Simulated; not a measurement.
**Run report: ZnPS3, geometry relaxation (part 1 of 2)**

- system: ZnPS3 (10 atoms in the cell)
- method: DFT, PBEsol, plane waves, PAW, no spin polarisation

The structure was built on a prototype by a generator; it need not be a known phase.

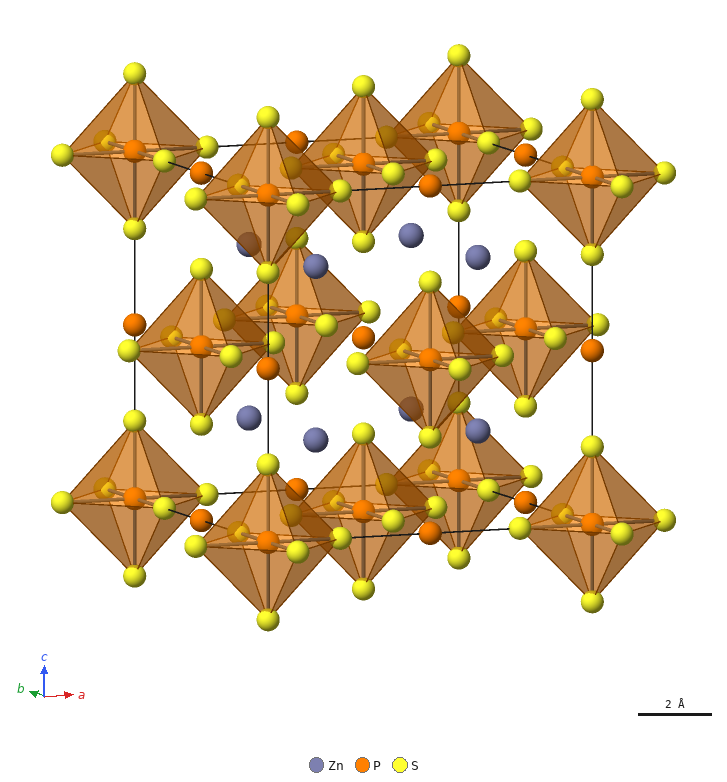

The input geometry (polyhedral view of the cell 4 times as large as that of the calculation, set on its symmetry axes, seen slightly off an axis; polyhedra are completed across the faces of the cell).

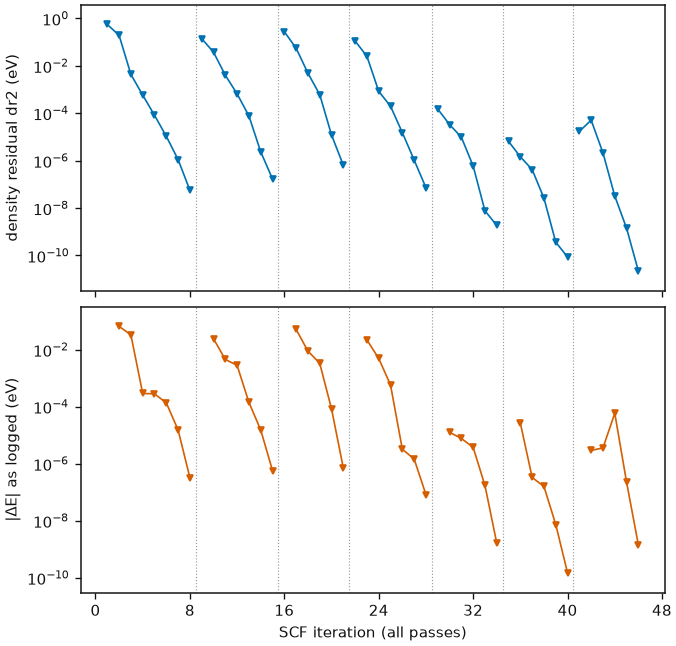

Convergence of the self-consistent field: density residual dr2 and size of the energy change against the SCF iteration. The dotted lines part the SCF passes of the relaxation: geometry steps, rejected trials and re-solves on a re-selected basis. The 7 passes take 6 to 8 iterations each, 46 in all.

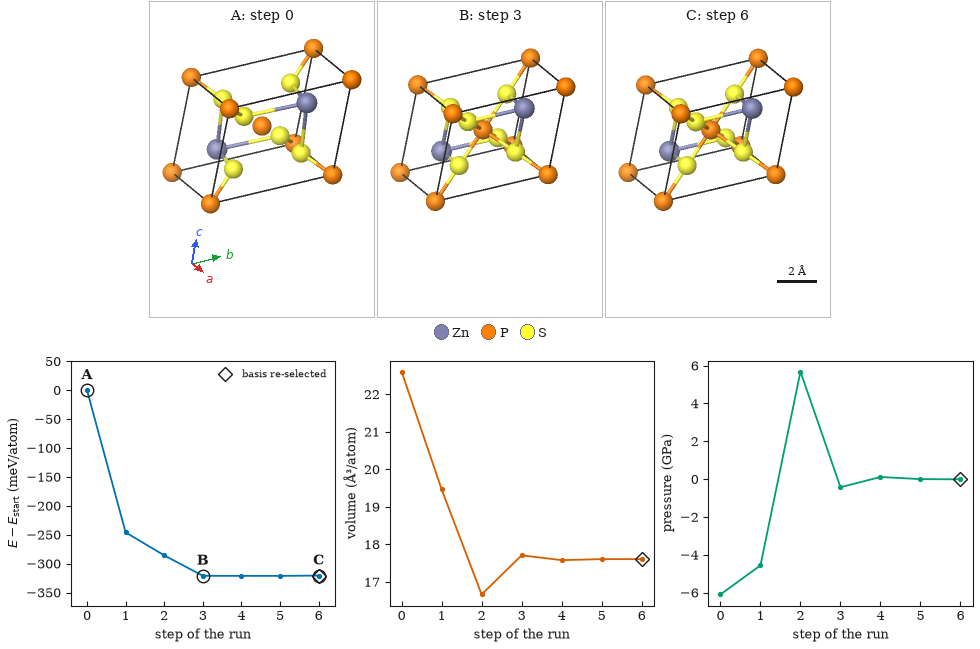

Frames of the relaxation (ball-and-stick view of the cell of the calculation, seen slightly off an axis) above the curves, on which the letters mark them (the first geometry is step 0 here and step 1 in the log).

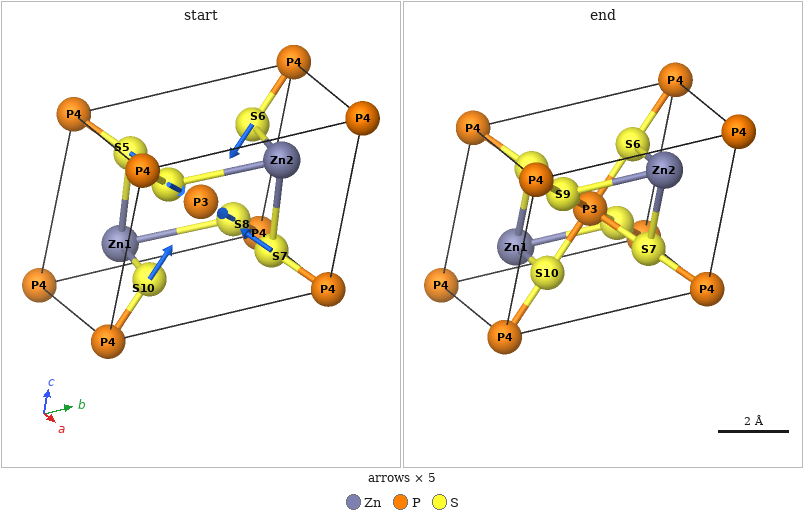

Before (left) and after (right) the relaxation, at one scale (ball-and-stick view of the cell of the calculation, seen slightly off an axis). The blue arrows give the displacements (without the part carried along by the change of the cell), magnified 5 times. After 5 geometry steps the energy has fallen by 321 meV per atom. The largest force component goes from 1.8 to under 0.0001 eV/Å. The pressure goes from −6.09 to −0.01 GPa. The largest moves relative to the cell, 0.24 Å, are those of S5, S6, S7, S8, S9 and S10. Zn and P stay in place. Cell: a = b = c 6.838 → 6.291 Å (−8.0 %). Volume −22.1 %. Among the contacts that change: P3–S10 2.679 → 2.224 Å, Zn1–S10 3.429 → 3.146 Å, P4–S10 2.156 → 2.224 Å. Among the angles that change: Zn1–S7–Zn1 171.3° → 180.0°, Zn1–S7–P4 94.4° → 90.0°. The space group (tolerance 0.01 Å) goes from Fm-3m (No. 225) to Pm-3m (No. 221). A last SCF at the same geometry on a re-selected plane-wave basis shifts the energy by +0.5 meV per atom. (Atoms are counted from 1 in the order of the input.)

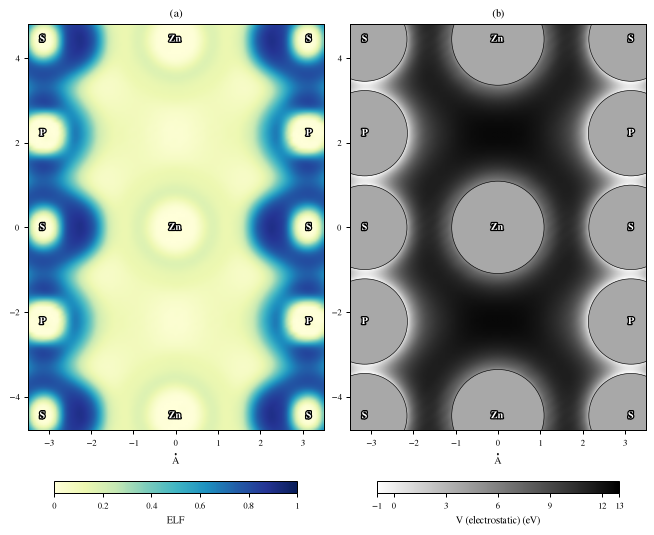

(a) ELF; (b) electrostatic potential (local pseudopotential plus Hartree) felt by an electron on the (101̄) plane of the calculation cell. Grey discs, where drawn, cover atomic cores. Atoms in the plane: Zn, P and S. P–S (2.22 Å): the ELF peaks at about 0.80 between the atoms, which marks a covalent bond. Outside the cores the potential energy rises away from the atoms and is highest about 2.1 Å from the nearest atoms; outside the discs it spans about 14 eV, and its zero is arbitrary. Core electrons are frozen (PAW), so the fields are smoothed inside the atomic spheres.

The input and output of the run follow.

**The input**
```yaml
crystal:
  lattice:
    - [0.0, 4.83485953, 4.83485953]
    - [4.83485953, 0.0, 4.83485953]
    - [4.83485953, 4.83485953, 0.0]
  atoms:
    - { symbol: Zn, position: [0.25, 0.25, 0.25] }
    - { symbol: Zn, position: [0.75, 0.75, 0.75] }
    - { symbol: P, position: [0.5, 0.5, 0.5] }
    - { symbol: P, position: [0.0, 0.0, 0.0] }
    - { symbol: S, position: [0.22295747, 0.22295747, 0.77704253] }
    - { symbol: S, position: [0.22295747, 0.77704253, 0.77704253] }
    - { symbol: S, position: [0.77704253, 0.77704253, 0.22295747] }
    - { symbol: S, position: [0.22295747, 0.77704253, 0.22295747] }
    - { symbol: S, position: [0.77704253, 0.22295747, 0.77704253] }
    - { symbol: S, position: [0.77704253, 0.22295747, 0.22295747] }
kpoints:
  mp_grid: { grid: [4, 4, 4] }
hamiltonian:
  xc: pbesol
scf:
  occupations: { method: fermi_dirac, width: 0.03 }
relax:
  f_tol: 0.01
  cell: {}
  max_steps: 120
output:
  write_density: true
  write_potential: true
  elf: true
  volumetric_format: npy
```

Command:
```bash
dft run input.yaml --threads 4 --pin off --max-ram 4608MiB --backend cpu --events-out ev --progress --plain --runs-dir out
```

**What the program printed**
```
Engine: dft, aarch64-unknown-linux-gnu
Pseudopotentials: kind: paw
Pseudopotential: Zn, paw, valence charge 12, recommended cutoff 420 eV (normal), Zn.paw
Pseudopotential: P, paw, valence charge 5, recommended cutoff 420 eV (normal), P.paw
Pseudopotential: S, paw, valence charge 6, recommended cutoff 420 eV (normal), S.paw
Functional definition: PBEsol
  exchange = pbesol_x
  correlation = pbesol_c
Crystal: 10 atoms, lattice volume = 226.038 Å³
Basis set: ecut = 420 eV, 4477 PW (Γ), exchange–correlation on 96×96×96 points (8 copies of the dense FFT grid, shifted against one another)
Bands: 45, of which v1, the nominal top of the filled ones, is band 35 counted from 1 (34 counted from 0)
Symmetry: 48 space group operations
Space group: Fm-3m (ITA 225), of the structure as read, at distance tolerance 6.1e-5 Å
k-points: 8 of 64
Non-local potential: Zn, projectors of the file, l = 0: 2, l = 1: 2, l = 2: 3, l = 3: 1
Non-local potential: P, projectors of the file, l = 0: 2, l = 1: 2, l = 2: 2
Non-local potential: S, projectors of the file, l = 0: 2, l = 1: 2, l = 2: 2
PAW form: soft (Blöchl's): semilocal exchange-correlation on the pseudo side does not see the compensation charge
PAW frozen core: Zn, regenerated for the run's functional, and the local potential with it (the file was generated under x = pbe(κ = 0.804, μ = 0.2195149727645171), c = pbe(β = 0.06672455060314922))
PAW frozen core: P, regenerated for the run's functional, and the local potential with it (the file was generated under x = pbe(κ = 0.804, μ = 0.2195149727645171), c = pbe(β = 0.06672455060314922))
PAW frozen core: S, regenerated for the run's functional, and the local potential with it (the file was generated under x = pbe(κ = 0.804, μ = 0.2195149727645171), c = pbe(β = 0.06672455060314922))
PAW one-centre angular grid: Zn, 590 points (default); XC on 64 Gauss nodes
PAW one-centre angular grid: P, 110 points (default); XC on 64 Gauss nodes
PAW one-centre angular grid: S, 110 points (default); XC on 64 Gauss nodes
Initial density: superposition of atomic densities (neutral atoms: chi_scale 0, normalization atom), corrected by the library's trained network
Initial wavefunctions: pseudopotential atomic-orbital guess
Functional: x = pbesol(κ = 0.804, μ = 0.12345679012345678), c = pbesol(β = 0.046)
SCF iter   1: F=—  HF=-13344.547586 eV  |F-HF|=—  |Δ(HF+E_count)|=         —  Δρ=1.04e-2  dr2=5.53e-1  ethr=1.77e-3  ⟨swp⟩=8.0  Hψ=1740  notcnv=0
preconditioner: auto → Kerker (q_TF=auto, 2.244 Å⁻¹)  [metal: Δε(μ)=0.022 eV  Ē_g=8.413 eV  σ=0.030 eV  W_gap=0.18  n_scr=50 (ndim 8)  ℏωp=20.7 eV  f_vac=0.000  D(μ)=6.71/eV (n_scr^D=58)]
SCF iter   2: F=—  HF=-13344.482066 eV  |F-HF|=—  |Δ(HF+E_count)|=   6.55e-2  Δρ=5.96e-3  dr2=1.93e-1  ethr=7.90e-4  ⟨swp⟩=1.2  Hψ=426  notcnv=0  defer=4
SCF iter   3: F=—  HF=-13344.449073 eV  |F-HF|=—  |Δ(HF+E_count)|=   3.30e-2  Δρ=9.23e-4  dr2=4.33e-3  ethr=2.76e-4  ⟨swp⟩=2.5  Hψ=494  notcnv=0  defer=15
SCF iter   4: F=—  HF=-13344.448784 eV  |F-HF|=—  |Δ(HF+E_count)|=   2.89e-4  Δρ=6.37e-4  dr2=5.81e-4  ethr=6.19e-6  ⟨swp⟩=2.1  Hψ=611  notcnv=0  defer=18
SCF iter   5: F=—  HF=-13344.448502 eV  |F-HF|=—  |Δ(HF+E_count)|=   2.82e-4  Δρ=2.31e-4  dr2=8.21e-5  ethr=8.30e-7  ⟨swp⟩=2.2  Hψ=591  notcnv=0  defer=18
SCF iter   6: F=—  HF=-13344.448367 eV  |F-HF|=—  |Δ(HF+E_count)|=   1.35e-4  Δρ=6.19e-5  dr2=1.06e-5  ethr=1.17e-7  ⟨swp⟩=2.6  Hψ=630  notcnv=0  defer=18
SCF iter   7: F=—  HF=-13344.448383 eV  |F-HF|=—  |Δ(HF+E_count)|=   1.52e-5  Δρ=1.93e-5  dr2=1.11e-6  ethr=1.52e-8  ⟨swp⟩=2.8  Hψ=663  notcnv=0  defer=18
SCF iter   8: F=-13344.448383 eV  HF=-13344.448383 eV  |F-HF|=1.37e-8  |Δ(HF+E_count)|=   3.21e-7  Δρ=4.07e-6  dr2=5.60e-8  ethr=1.43e-10  ⟨swp⟩=9.1  Hψ=2993  notcnv=0
SCF 1 converged in 8 iterations: F = -13344.448383 eV  dr2 = 5.60e-8
  greatest PAW one-centre occupation: 0.987 electrons in one spin orbital (limit 2), on the Zn atom at site 1 (counted from 0), in its partial waves of l = 2
relax step   1: F+E_penalty+E_count = -13344.44838285 eV  Δ(F+E_penalty+E_count) = +0.000e0 eV  max|allowed force component| = 1.782e0 eV/Å  Δτ_max = 0.0000 Å  P = -6.092 GPa  Ω = 226.038 Å³  (8 SCF iters, dr2 threshold 1.00e-7 eV, accepted)
Crystal: 10 atoms, lattice volume = 194.666 Å³
Basis set: ecut = 420 eV, 3839 PW (Γ), exchange–correlation on 96×96×96 points (8 copies of the dense FFT grid, shifted against one another)
Initial density: handed on by an earlier stage of this run
Initial wavefunctions: those handed on with the density
iter 1 solved again at ethr=2.06e-4 eV; its pass at ethr=3.10e-3 eV (dr2=1.44e-1 eV) is discarded
SCF iter   1: F=—  HF=-13346.937609 eV  |F-HF|=—  |Δ(HF+E_count)|=         —  Δρ=8.46e-3  dr2=1.40e-1  ethr=2.06e-4  ⟨swp⟩=2.6  Hψ=2169  notcnv=0
preconditioner: auto → Resta (q_TF=auto, 2.301 Å⁻¹)  ε∞=7.1  [insulator: Δε(μ)=0.160 eV  Ē_g=9.041 eV  σ=0.030 eV  W_gap=0.62  n_scr=50 (ndim 8)  ℏωp=22.3 eV  f_vac=0.000  D(μ)=5.48/eV (n_scr^D=26)  ε∞_Penn≈7.1]
SCF iter   2: F=—  HF=-13346.913617 eV  |F-HF|=—  |Δ(HF+E_count)|=   2.40e-2  Δρ=4.16e-3  dr2=3.75e-2  ethr=2.01e-4  ⟨swp⟩=3.0  Hψ=584  notcnv=0
SCF iter   3: F=—  HF=-13346.909099 eV  |F-HF|=—  |Δ(HF+E_count)|=   4.52e-3  Δρ=2.03e-3  dr2=4.01e-3  ethr=5.36e-5  ⟨swp⟩=2.0  Hψ=664  notcnv=0
SCF iter   4: F=—  HF=-13346.906303 eV  |F-HF|=—  |Δ(HF+E_count)|=   2.80e-3  Δρ=4.86e-4  dr2=6.52e-4  ethr=5.73e-6  ⟨swp⟩=2.0  Hψ=611  notcnv=0  defer=5
SCF iter   5: F=—  HF=-13346.906161 eV  |F-HF|=—  |Δ(HF+E_count)|=   1.41e-4  Δρ=1.46e-4  dr2=7.70e-5  ethr=9.32e-7  ⟨swp⟩=2.0  Hψ=533  notcnv=0  defer=5
SCF iter   6: F=—  HF=-13346.906146 eV  |F-HF|=—  |Δ(HF+E_count)|=   1.52e-5  Δρ=3.27e-5  dr2=2.35e-6  ethr=1.10e-7  ⟨swp⟩=2.0  Hψ=547  notcnv=0  defer=5
SCF iter   7: F=-13346.906147 eV  HF=-13346.906147 eV  |F-HF|=1.18e-8  |Δ(HF+E_count)|=   5.68e-7  Δρ=1.17e-5  dr2=1.69e-7  ethr=1.43e-9  ⟨swp⟩=11.0  Hψ=2853  notcnv=0
SCF 2 converged in 7 iterations: F = -13346.906147 eV  dr2 = 1.69e-7
relax step   2: F+E_penalty+E_count = -13346.90614651 eV  Δ(F+E_penalty+E_count) = -2.458e0 eV  max|allowed force component| = 1.243e0 eV/Å  Δτ_max = 0.1433 Å  P = -4.556 GPa  Ω = 194.666 Å³  energy of the carried Pulay correction = +4.165e-3 eV  (7 SCF iters, dr2 threshold 1.00e-6 eV, accepted)
Crystal: 10 atoms, lattice volume = 166.676 Å³
Basis set: ecut = 420 eV, 3287 PW (Γ), exchange–correlation on 96×96×96 points (8 copies of the dense FFT grid, shifted against one another)
iter 1 solved again at ethr=3.75e-4 eV; its pass at ethr=3.10e-3 eV (dr2=2.63e-1 eV) is discarded
SCF iter   1: F=—  HF=-13347.367265 eV  |F-HF|=—  |Δ(HF+E_count)|=         —  Δρ=1.21e-2  dr2=2.75e-1  ethr=3.75e-4  ⟨swp⟩=2.5  Hψ=2210  notcnv=0
preconditioner: auto → Resta (q_TF=auto, 2.361 Å⁻¹)  ε∞=7.1  [insulator: Δε(μ)=0.219 eV  Ē_g=9.713 eV  σ=0.030 eV  W_gap=0.57  n_scr=26 (ndim 8)  ℏωp=24.1 eV  f_vac=0.000  D(μ)=4.74/eV (n_scr^D=26)  ε∞_Penn≈7.1]
SCF iter   2: F=—  HF=-13347.316395 eV  |F-HF|=—  |Δ(HF+E_count)|=   5.09e-2  Δρ=6.18e-3  dr2=5.51e-2  ethr=3.75e-4  ⟨swp⟩=3.5  Hψ=605  notcnv=0
SCF iter   3: F=—  HF=-13347.307495 eV  |F-HF|=—  |Δ(HF+E_count)|=   8.90e-3  Δρ=2.14e-3  dr2=4.89e-3  ethr=7.87e-5  ⟨swp⟩=3.0  Hψ=729  notcnv=0  defer=22
SCF iter   4: F=—  HF=-13347.304185 eV  |F-HF|=—  |Δ(HF+E_count)|=   3.31e-3  Δρ=7.84e-4  dr2=6.07e-4  ethr=6.99e-6  ⟨swp⟩=2.0  Hψ=585  notcnv=0  defer=22
SCF iter   5: F=—  HF=-13347.304102 eV  |F-HF|=—  |Δ(HF+E_count)|=   8.35e-5  Δρ=1.00e-4  dr2=1.21e-5  ethr=8.68e-7  ⟨swp⟩=2.0  Hψ=524  notcnv=0  defer=22
SCF iter   6: F=-13347.304102 eV  HF=-13347.304102 eV  |F-HF|=3.40e-8  |Δ(HF+E_count)|=   7.00e-7  Δρ=1.99e-5  dr2=6.36e-7  ethr=1.43e-9  ⟨swp⟩=12.0  Hψ=3311  notcnv=0
SCF 3 converged in 6 iterations: F = -13347.304102 eV  dr2 = 6.36e-7
  greatest PAW one-centre occupation: 0.986 electrons in one spin orbital (limit 2), on the Zn atom at site 1 (counted from 0), in its partial waves of l = 2
relax step   3: F+E_penalty+E_count = -13347.30410218 eV  Δ(F+E_penalty+E_count) = -3.980e-1 eV  max|allowed force component| = 1.244e0 eV/Å  Δτ_max = 0.1861 Å  P = +5.683 GPa  Ω = 166.676 Å³  energy of the carried Pulay correction = +8.445e-3 eV  (6 SCF iters, dr2 threshold 1.00e-6 eV, accepted)
Crystal: 10 atoms, lattice volume = 177.096 Å³
Basis set: ecut = 420 eV, 3479 PW (Γ), exchange–correlation on 96×96×96 points (8 copies of the dense FFT grid, shifted against one another)
iter 1 solved again at ethr=1.65e-4 eV; its pass at ethr=3.10e-3 eV (dr2=1.15e-1 eV) is discarded
SCF iter   1: F=—  HF=-13347.684696 eV  |F-HF|=—  |Δ(HF+E_count)|=         —  Δρ=6.47e-3  dr2=1.11e-1  ethr=1.65e-4  ⟨swp⟩=2.8  Hψ=2060  notcnv=0
preconditioner: auto → Resta (q_TF=auto, 2.337 Å⁻¹)  ε∞=7.2  [insulator: Δε(μ)=0.151 eV  Ē_g=9.340 eV  σ=0.030 eV  W_gap=0.85  n_scr=26 (ndim 8)  ℏωp=23.3 eV  f_vac=0.000  D(μ)=2.55/eV (n_scr^D=14)  ε∞_Penn≈7.2]
SCF iter   2: F=—  HF=-13347.662802 eV  |F-HF|=—  |Δ(HF+E_count)|=   2.19e-2  Δρ=3.32e-3  dr2=2.51e-2  ethr=1.59e-4  ⟨swp⟩=2.9  Hψ=518  notcnv=0
SCF iter   3: F=—  HF=-13347.657911 eV  |F-HF|=—  |Δ(HF+E_count)|=   4.89e-3  Δρ=7.53e-4  dr2=8.39e-4  ethr=3.58e-5  ⟨swp⟩=3.6  Hψ=740  notcnv=0
SCF iter   4: F=—  HF=-13347.657339 eV  |F-HF|=—  |Δ(HF+E_count)|=   5.73e-4  Δρ=4.52e-4  dr2=1.96e-4  ethr=1.20e-6  ⟨swp⟩=2.0  Hψ=558  notcnv=0
SCF iter   5: F=—  HF=-13347.657342 eV  |F-HF|=—  |Δ(HF+E_count)|=   3.19e-6  Δρ=8.87e-5  dr2=1.52e-5  ethr=2.80e-7  ⟨swp⟩=2.1  Hψ=564  notcnv=0
SCF iter   6: F=—  HF=-13347.657340 eV  |F-HF|=—  |Δ(HF+E_count)|=   1.45e-6  Δρ=2.10e-5  dr2=1.06e-6  ethr=2.17e-8  ⟨swp⟩=2.2  Hψ=593  notcnv=0
SCF iter   7: F=-13347.657340 eV  HF=-13347.657340 eV  |F-HF|=3.15e-8  |Δ(HF+E_count)|=   8.22e-8  Δρ=5.13e-6  dr2=7.25e-8  ethr=1.43e-9  ⟨swp⟩=10.1  Hψ=2662  notcnv=0
SCF 4 converged in 7 iterations: F = -13347.657340 eV  dr2 = 7.25e-8
relax step   4: F+E_penalty+E_count = -13347.65734047 eV  Δ(F+E_penalty+E_count) = -3.532e-1 eV  max|allowed force component| = 5.544e-3 eV/Å  Δτ_max = 0.0674 Å  P = -0.427 GPa  Ω = 177.096 Å³  energy of the carried Pulay correction = +6.782e-3 eV  (7 SCF iters, dr2 threshold 1.00e-6 eV, accepted)
Crystal: 10 atoms, lattice volume = 175.815 Å³
iter 1 solved again at ethr=2.66e-7 eV; its pass at ethr=3.10e-3 eV (dr2=1.86e-4 eV) is discarded
```

Time and hardware: the PBEsol relaxation behind this (10 atoms in its input) needed 12 s of wall time on 4 threads of Arm Neoverse V2, with a peak memory of 0.65 GiB. The host was shared with other jobs. The program was a development build.
